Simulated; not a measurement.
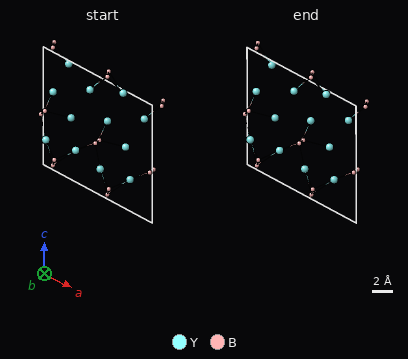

The structure of solid Y$_{3}$B$_{2}$ (a generated structure, set up in Cm) before (left) and after (right) a relaxation, at one scale.

Style: ball-and-stick. Shown: the conventional cell (2 times the calculation's cell), along the b axis. Lengths and directions refer to the drawn axes.

All numbers below come from DFT PBE, scalar-relativistic, plane waves, PAW. (plane-wave cutoff 420 eV; k-point mesh 12 × 12 × 4; occupations gaussian; smearing width 0.1 eV; no spin polarisation; cell and atoms relaxed; force threshold 0.01 eV/Å; at most 80 steps)

**What changed between the two?**

The run was cut off at its time limit before the relaxation converged, so the last structure is only a point on the way. The energy rises by 5.9 meV per atom in 0 accepted moves (1 points after the start). The largest force component goes from 0.038 to 0.53 eV/Å. Pressure: −0.12 GPa at the start and 0.18 GPa at the end. The line search rejected the trial step at point 1 of the run, counted from 0. The largest move relative to the cell is that of a Y atom, 0.095 Å along [−1 0 1]. Largest moves by element: Y 0.095 Å, B 0.032 Å. Cell: a 12.383 → 12.394 Å (+0.1 %), b 3.273 → 3.268 Å (−0.1 %), c 11.803 → 11.747 Å (−0.5 %), β 118.2° → 118.4°. Volume −0.7 %. Some distances before and after: Y–Y 3.600 → 3.468 Å, Y–Y 3.404 → 3.533 Å, Y–Y 3.343 → 3.240 Å, Y–Y 3.662 → 3.588 Å. Among the angles between lasting bonds that change: B–Y–B 175.2° → 177.5°. The space group stays Cm (No. 8). The run took 6.4 min on 1 thread of Arm Neoverse V2, with other jobs on the host, peak memory 1.3 GiB.
